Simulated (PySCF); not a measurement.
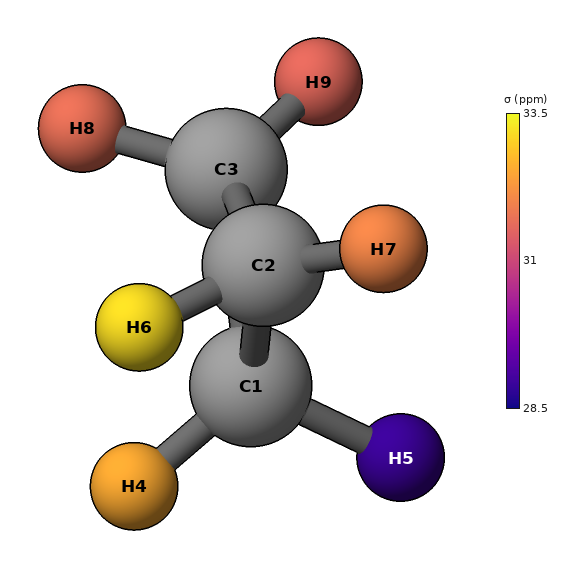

Atoms are coloured by their isotropic NMR shieldings (H only, the others grey). Geometry: a frame of a GFN2-xTB molecular-dynamics simulation, not a minimum. Properties computed with GIAO PBE0/pcSseg-1 NMR shielding, non-relativistic, gas phase (PySCF 2.14.0).

Which H atom is the most shielded (lowest chemical shift)?

H6 (33.17 ppm).

Which H atom is the least shielded (highest chemical shift)?

H5 (28.96 ppm).

How wide is the range of H shifts?

4.21 ppm.

List the isotropic NMR shieldings of the H atoms.

```json
{"atom": "H4", "σ (ppm)": "32.54"}
{"atom": "H5", "σ (ppm)": "28.96"}
{"atom": "H6", "σ (ppm)": "33.17"}
{"atom": "H7", "σ (ppm)": "32.05"}
{"atom": "H8", "σ (ppm)": "31.72"}
{"atom": "H9", "σ (ppm)": "31.59"}
```

The PBE0/pcSseg-1 NMR shielding run behind this (9 atoms in its input) took 6.7 s (wall time) on one thread (processor not recorded).
